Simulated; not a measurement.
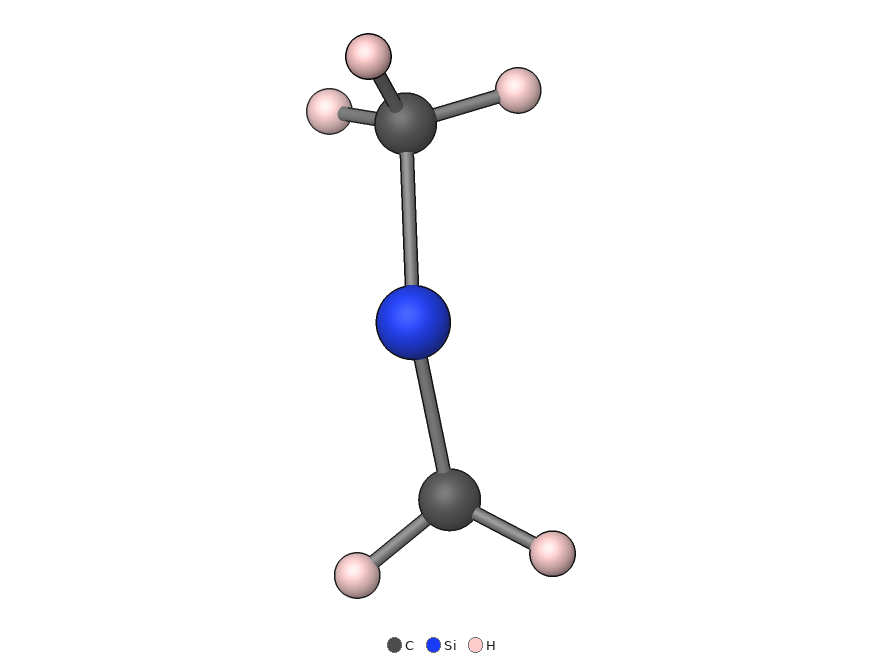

Charge +1, singlet. The computed structure is the end point of a PBE0-D4/def2-TZVP optimisation. No frequency run is at hand to confirm it as a minimum. Method: RKS PBE0-D4/def2-TZVPP.

> Give the dispersion correction at this level.

−8.4 kJ/mol.

> Give the HOMO energy (Kohn–Sham orbital) at this level.

−12.91 eV.

> Give the LUMO energy (Kohn–Sham orbital) at this level.

−8.30 eV.

Timing: the PBE0-D4/def2-TZVPP run behind this (8 atoms in its input) took 1.9 s of wall time on 2 threads of Arm Neoverse V2. The host was shared, and the program was a development build.
